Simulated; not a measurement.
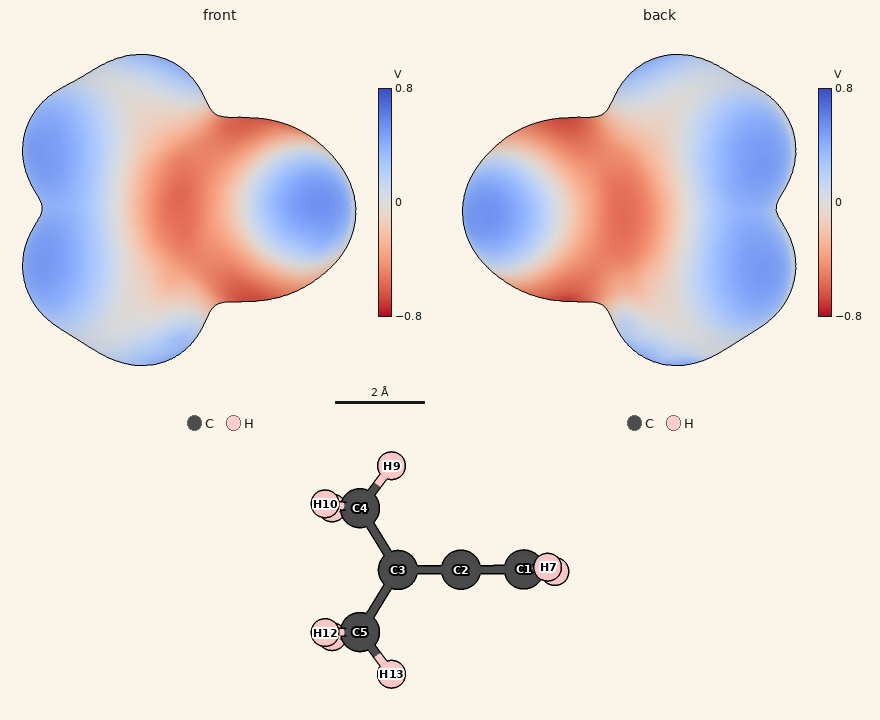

Figure 1: C5H8. The molecular electrostatic potential painted on the density surface at 0.001 e/bohr³, seen from the front and from behind; red is negative and blue positive. The bare structure is drawn below in the same view.

Geometry: PBE0-D4/def2-TZVP.

Theory: RKS PBE0-D4/def2-TZVPP.

```xyz
13

C    -1.8195    0.6621   -1.4130
C    -0.8318    0.3017   -0.6463
C     0.1578   -0.0596    0.1222
C     0.8326    0.9141    1.0442
C     0.6753   -1.4688    0.1265
H    -2.8502    0.6000   -1.0759
H    -1.6491    1.0381   -2.4177
H     0.7574    0.5732    2.0821
H     0.3918    1.9078    0.9729
H     1.8993    0.9883    0.8080
H     0.5939   -1.9032    1.1284
H     1.7359   -1.4876   -0.1454
H     0.1272   -2.1010   -0.5711
```

Question: Which sites attract a positive test charge, and which a negative one?

Answer: A positive charge is drawn to the negative regions and a negative charge to the positive ones. The most negative region (about −0.7 V) lies over the π face of C1 and C2, the most positive (about +0.5 V) over the H atoms.

Run time: a run of the PBE0-D4/def2-TZVPP single point behind this (13 atoms in its input) needed 2.9 s of wall time on 4 threads of Arm Neoverse V1. Launch command: `dft run in.yaml --threads 4 --pin off --events-out ev --progress --plain --max-ram 10444MiB`. The host was shared, and the program was a development build.
